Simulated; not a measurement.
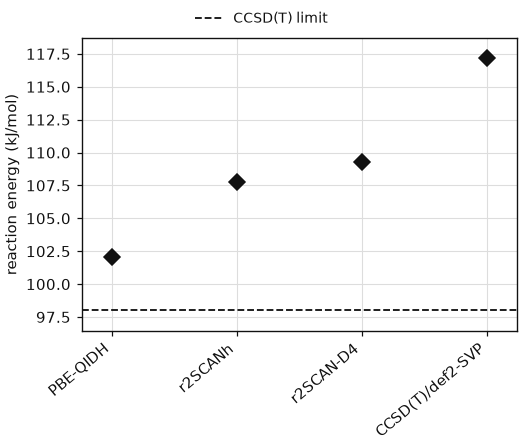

Electronic reaction energy of BH₂O₂Cl (OB(O)Cl) + H₂ ([H][H]) → BH₂OCl (OBCl) + H₂O (O) (SMILES in brackets) at several levels (functionals in def2-TZVPP unless a basis is named), isolated molecules at PBE0-D4 triple-zeta geometries, minima by their frequencies, no zero-point or thermal terms. The line is frozen-core CCSD(T) at the basis limit (MP2 extrapolated from triple and quadruple zeta, plus CCSD(T) less MP2 in a smaller set). PBE-QIDH holds a correlation term that converges slowly with the basis, so part of the distance to the limit is basis error. No dispersion term is added to PBE-QIDH and r2SCANh. The distance of CCSD(T)/def2-SVP to the limit includes basis error.

What range do the values span, the line included?

From 98.0 kJ/mol (CCSD(T) limit) to 117.1 kJ/mol (CCSD(T)/def2-SVP).

What do zero-point energy and temperature add?

Zero-point change 12.8 kJ/mol; at 298.15 K and 1 bar the CCSD(T) limit plus thermal terms gives an enthalpy of reaction of 109.9 and a free energy of 99.4 kJ/mol (harmonic PBE0-D4 modes, ideal gas).
